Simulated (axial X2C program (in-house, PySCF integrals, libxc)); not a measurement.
# Run report: LuBr, relativistic diatomic calculation

LuBr, single determinant with Ω = 1 (not the lowest found). Computed at this level: PBE0, two-component X2C with atomic mean-field Coulomb and Gaunt terms, Lu dyall-cv3z, Br dyall-cv3z (cores contracted) (axial X2C program (in-house, PySCF integrals, libxc)).

**Results in brief**

- outcome: converged
- bond length rₑ: 2.551 Å
- ωₑ: 219.3 cm⁻¹
- energy at the minimum: −17166.11916 hartree
- depth below the fragments: 3.60 eV
- hardware: 2 threads of Arm Neoverse V2, 128 GiB of memory available, shared host
- wall time: 14 s (CPU time 28 s)

**The input**
```
{"zs": [71, 35], "q": 0, "bas": ["dyall-cv3z", "dyall-cv3z"], "levels": ["PBE0", "HF", "r2SCAN0", "PW91", "M06"], "cc": true, "r0": 2.76, "thr": -2.0, "nmax": 140}
```

The line is the task of a batch: nuclear charges, charge, bases, the levels to run, a first guess of the distance and further settings. This report covers PBE0 with spin-orbit coupling. The log is that of the reference distance 2.541 Å, started from orbitals converged before.

The run was one of a batch that the task file lists, launched with:
```bash
python <driver script> task.json out
```

**The program's output**
```
two-component X2C + atomic mean field  PBE0
basis functions 308  fitting functions 1501  grid points 5803
iter        total energy     max residual
   1     -17166.119144148     4.64e-06
   2     -17166.119144149     1.00e-05
converged
one-electron -24635.70963079  Coulomb 7362.84871654  exact exchange -97.79275081  xc functional -299.89031458  nuclear repulsion 517.51490324  atomic mean-field constant -13.09006775
```

**The points of the curve**

| R (Å) | E (hartree) | dipole (D; origin at the first atom, positive when the second is positive) | highest filled (eV) | lowest empty (eV) |
| --- | --- | --- | --- | --- |
| 2.211 | −17166.086347 | −2.94 | −2.97 | −2.17 |
| 2.312 | −17166.105200 | −3.28 | −3.09 | −2.28 |
| 2.389 | −17166.113337 | −3.57 | −3.19 | −2.36 |
| 2.465 | −17166.117676 | −3.89 | −3.29 | −2.45 |
| 2.541 | −17166.119144 | −4.22 | −3.39 | −2.54 |
| 2.630 | −17166.118173 | −4.64 | −3.51 | −2.64 |
| 2.719 | −17166.115138 | −5.08 | −3.63 | −2.75 |
| 2.833 | −17166.109207 | −5.66 | −3.79 | −2.90 |
| 2.973 | −17166.100128 | −6.39 | −3.97 | −3.07 |

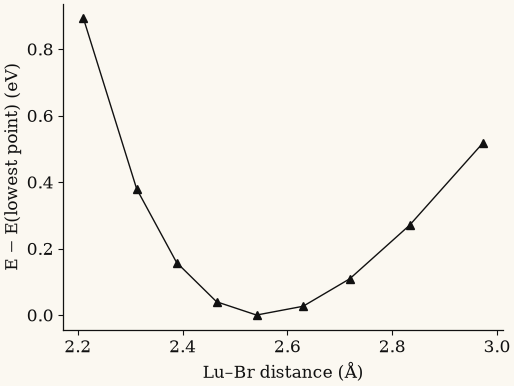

**Figure 1.** Energy at 9 bond lengths, for one set of occupations held fixed; the line joins the points. A polynomial of degree 6 through 9 points gives rₑ = 2.551 Å, ωₑ = 219.3 cm⁻¹, ωₑxₑ = 0.46 cm⁻¹ and Bₑ = 0.04762 cm⁻¹. The minimum lies 3.60 eV below Lu + Br, each computed as one determinant at the same level.

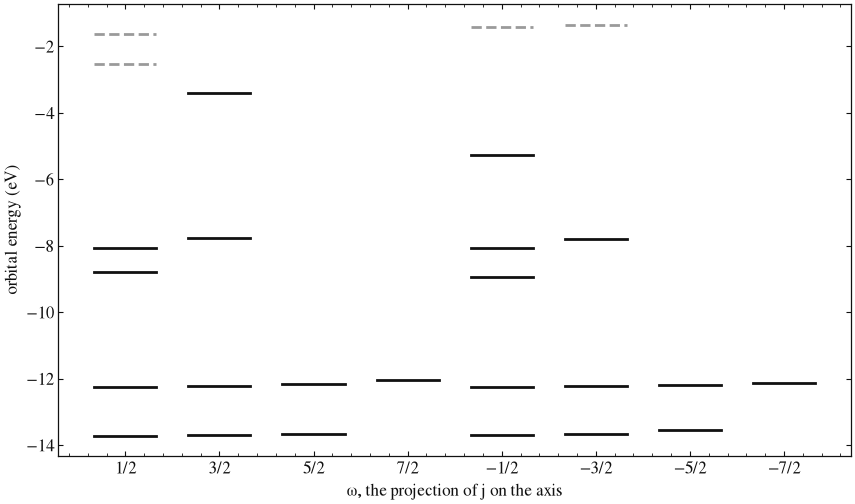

**Figure 2.** Orbital energies near the frontier at 2.54 Å, filled (solid) and empty (dashed). The highest filled spinor (3/2; 100 % Lu d) lies at −3.39 eV, the lowest empty one (1/2; 79 % Lu s, 13 % Lu p) at −2.54 eV.
